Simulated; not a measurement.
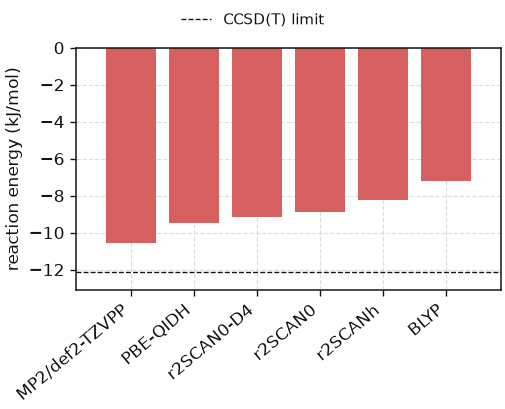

Electronic reaction energy of CH₃CdFO (C[O][Cd][F]) + SiH₄O (O[SiH3]) → CdHOF ([OH][Cd][F]) + CH₆OSi (CO[SiH3]) (SMILES in brackets) at several levels (functionals in def2-TZVPP unless a basis is named), isolated molecules at PBE0-D4 triple-zeta geometries, minima by their frequencies, no zero-point or thermal terms. The line is frozen-core CCSD(T) at the basis limit (MP2 extrapolated from triple and quadruple zeta, plus CCSD(T) less MP2 in a smaller set). PBE-QIDH holds a correlation term that converges slowly with the basis, so part of the distance to the limit is basis error. No dispersion term is added to PBE-QIDH, r2SCAN0, r2SCANh and BLYP. The distance of MP2/def2-TZVPP to the limit includes basis error. Core potentials past Kr.

> What do zero-point energy and temperature add?

Zero-point change 0.3 kJ/mol; at 298.15 K and 1 bar the CCSD(T) limit plus thermal terms gives an enthalpy of reaction of −11.7 and a free energy of −11.2 kJ/mol (harmonic PBE0-D4 modes, ideal gas).

> Give the values.

```csv
level,kJ/mol,less CCSD(T) limit
MP2/def2-TZVPP,−10.5,1.6
PBE-QIDH,−9.5,2.6
r2SCAN0-D4,−9.1,3.0
r2SCAN0,−8.9,3.3
r2SCANh,−8.2,3.9
BLYP,−7.2,4.9
CCSD(T) limit,−12.1,0.0
```

Caveats: outer-core shells are correlated without core-valence functions, which makes the correlated values less sure; one conformer of each flexible molecule.
